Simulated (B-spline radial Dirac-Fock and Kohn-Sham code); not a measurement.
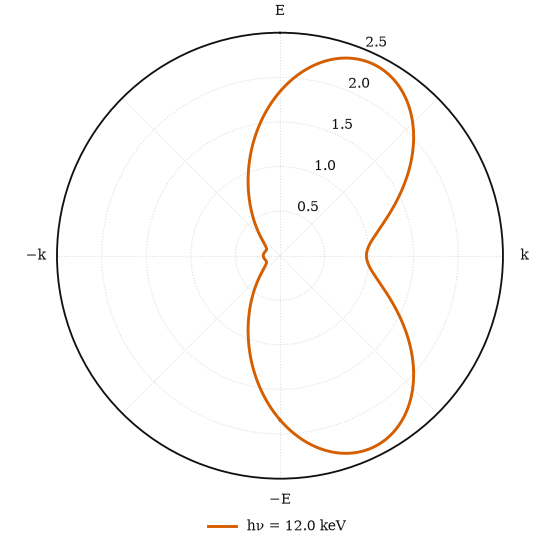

Fig. 1. Angular distribution of photoelectrons from O6 (5f5/2) in the plane of the polarisation E (up) and the photon direction k (right), relative to an isotropic one. The figure is for neutral fermium. The calculation used a Dirac–Hartree–Slater potential; 1 + βP₂(cos θ) + (δ + γ cos²θ) sin θ cos φ with E1 and E1–E2 terms (a B-spline radial atomic code). Open shells are averaged over j.

At 12.0 keV, β = 0.842, γ = 1.752 and δ = 0.391. At 12.0 keV the emission 45° forward of E is 6.7 times that 45° backward, and the lobe peaks 26° from E towards k.
